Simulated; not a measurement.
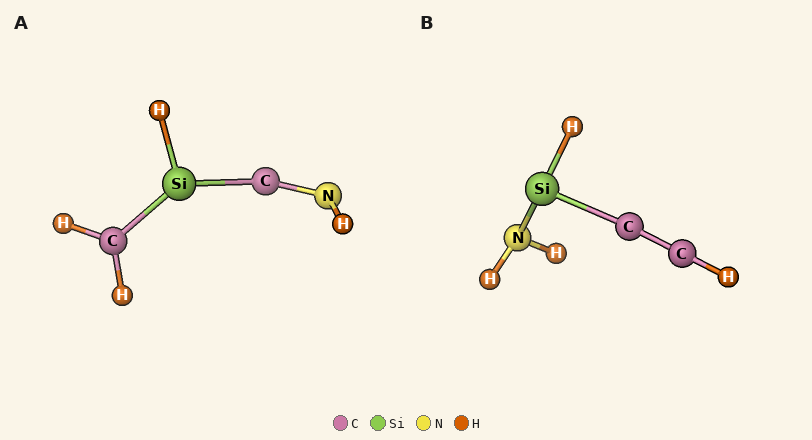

2 stationary structures of one formula. State: charge −1, singlet. Geometries: PBE0-D4/def2-TZVPD. Electronic energies: RHF-CCSD(T) (frozen core)/def2-TZVPPD, without zero-point energy. No frequency run is at hand to confirm each as a minimum. Each is one conformer, not always the lowest.

### Which is lowest in energy, and by how much?

B is lowest (C1); A lies 155.0 kJ/mol above it (C1).

Give E(B) − E(A) in kJ/mol at these levels too: PBE0-D4/def2-TZVPD; r2SCAN-D4/def2-TZVPPD; B3LYP-D4/def2-TZVPPD; PBE0-D4/def2-TZVPPD; ωB97M-V/def2-TZVPPD; RHF-CCSD(T) (frozen core)/def2-TZVPPD; PBE-D4/def2-TZVPPD.

```csv
level,E(B) − E(A) (kJ/mol)
PBE0-D4/def2-TZVPD,−136.9
r2SCAN-D4/def2-TZVPPD,−128.9
B3LYP-D4/def2-TZVPPD,−142.6
PBE0-D4/def2-TZVPPD,−138.2
ωB97M-V/def2-TZVPPD,−160.6
RHF-CCSD(T) (frozen core)/def2-TZVPPD,−155.0
PBE-D4/def2-TZVPPD,−118.5
```

Time and hardware: 14 timed runs behind this (inputs of 8 atoms) took 1.1 to 39 s of wall time each (median 2.1 s), on 2 threads of AMD EPYC 9B45. The hosts were shared, and the program was a development build.
